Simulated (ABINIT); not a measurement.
The system is Li3TeF, space group Pm-3m.

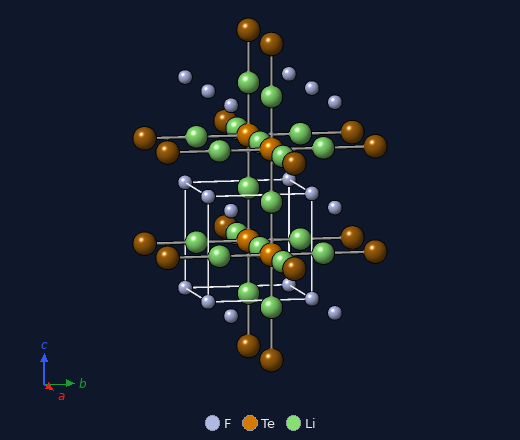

The structure (fluorine light blue, tellurium orange, lithium green). 2×1×2 cells are drawn. Some periodic images of atoms are drawn too.

The structure is cubic, space group Pm-3m (No. 221). Conventional cell: a = 5.015 Å, b = 5.015 Å, c = 5.015 Å, α = 90.00°, β = 90.00°, γ = 90.00°. Nearest to F lie 12 Li at 3.55 Å. Nearest to Te lie 6 Li at 2.51 Å. Nearest to Li lie 2 Te at 2.51 Å. Farther neighbours and most contacts between anions are not listed.

```cif
data_structure
_symmetry_space_group_name_H-M 'P 1'
_symmetry_Int_Tables_number 1
_cell_length_a 5.0152
_cell_length_b 5.0152
_cell_length_c 5.0152
_cell_angle_alpha 90.000
_cell_angle_beta 90.000
_cell_angle_gamma 90.000
_cell_volume 126.14
loop_
_atom_site_label
_atom_site_type_symbol
_atom_site_fract_x
_atom_site_fract_y
_atom_site_fract_z
_atom_site_occupancy
F1 F 0.00000 0.00000 0.00000 1
Te2 Te 0.50000 0.50000 0.50000 1
Li3 Li 0.50000 0.50000 0.00000 1
Li4 Li 0.50000 0.00000 0.50000 1
Li5 Li 0.00000 0.50000 0.50000 1
```

Method: DFT LDA, scalar-relativistic, plane waves, PseudoDojo norm-conserving pseudopotentials (ABINIT 10.8.3). Run with cutoff 34 Ha, 4×4×4 k-mesh, nonlocal form spherical harmonics, fixed occupations, q point (0, 0, 0), field response on, tolvrs 1.00e-10.

The structure was built from a prototype and need not be the compound's stable phase.

Q: Predict the Born charge (rows field, columns displacement), before the sum rule.

Neutrality makes the Born charges add up to zero. Symmetry leaves 3 kinds of site among the 5 atoms, and equivalent atoms share their principal values. Mean Born charge (rows field, columns displacement), before the sum rule: F1 -1.45, Te2 -1.25, Li3 0.90 e.

Born charge (rows field, columns displacement), before the sum rule (e), principal values of the symmetric part by kind of site:

| atom | atoms with these values | low | middle | high | mean |
| --- | --- | --- | --- | --- | --- |
| F1 | 1 | -1.45 | -1.45 | -1.45 | -1.45 |
| Te2 | 1 | -1.25 | -1.25 | -1.25 | -1.25 |
| Li3 | 3 | 0.68 | 0.68 | 1.34 | 0.90 |

In full for F1:

```
-1.45  0.00  0.00
 0.00 -1.45  0.00
 0.00  0.00 -1.45
```

Measured cost of this study's runs, whether or not they are used above (ABINIT, LDA, Li3TeF, 5 atoms, k-mesh 4×4×4, cutoff 34 Ha), all on 4 MPI ranks of Intel Xeon at 2.50GHz (Skylake/Cascade Lake), shared host:

| run | wall time |
| --- | --- |
| single point | 69 s |
| zone-centre linear response | 13 min |

Each time is that of one step. Some steps read the files of earlier runs, which need not all be listed here.

[Host names and launcher messages were left out of these logs when they were recorded.]

[Logs are printed without paths, hosts, clocks, repeated set-up lines and the standing remarks that a program may print on its own settings, such as how far it seeks lower states.]

[Hosts, paths, dates, database ids (printed as entryN), source tags and the programs' standing remarks are cut or masked in the printed files.]
